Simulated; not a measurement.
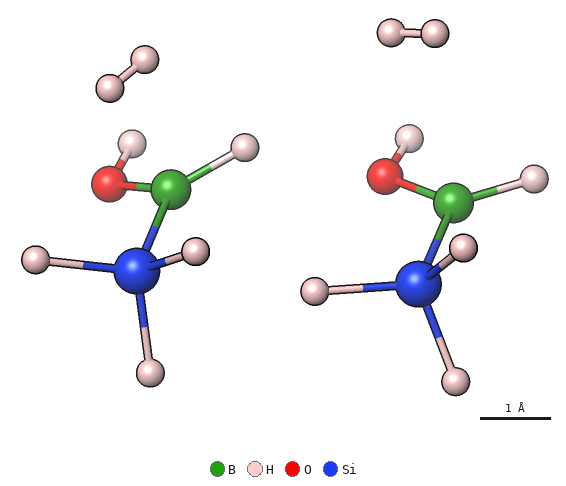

Two geometries of BSiH₇O, drawn at one scale. One is the start of a relaxation, the other its converged end. Style: ball-and-stick. Shown from a free direction.

The calculation used RKS PBE-D4/cc-pVDZ. (no spin polarisation; force threshold 0.03 eV/Å; at most 50 steps)

Q: Which geometry has the lower energy?

A: The right one is the relaxed one. The run was meant to prepare an end point of a later path (reaction) calculation, from a guessed geometry; whether the relaxed structure still is that end point isn't judged here. Over 14 accepted moves (16 points after the start) the energy falls by 3.56 kcal/mol. The largest force component goes from 1.5 to 0.014 eV/Å. The line search rejected the trial steps at points 7, 9 of the run, counted from 0. The forces were under the threshold at step 12 (counted from 0), but the run went on from there. The largest move after the best rigid fit is that of an H atom, 0.83 Å. By element the largest moves are H 0.83 Å, B 0.22 Å, Si 0.19 Å, O 0.17 Å. Among the contacts that change: B–Si 1.978 → 2.035 Å, H–H 0.723 → 0.769 Å, H–Si 1.517 → 1.511 Å. Among other motions, groups turn about B–Si by about 30°. The run took 15 s on 1 thread of AMD EPYC 9R45 96-Core Processor (Zen 5), on a shared host, peak memory 0.14 GiB.

Limits of the set-up: the start holds two separate molecules, 2.4 Å apart at their closest, whose relative position is a soft coordinate.
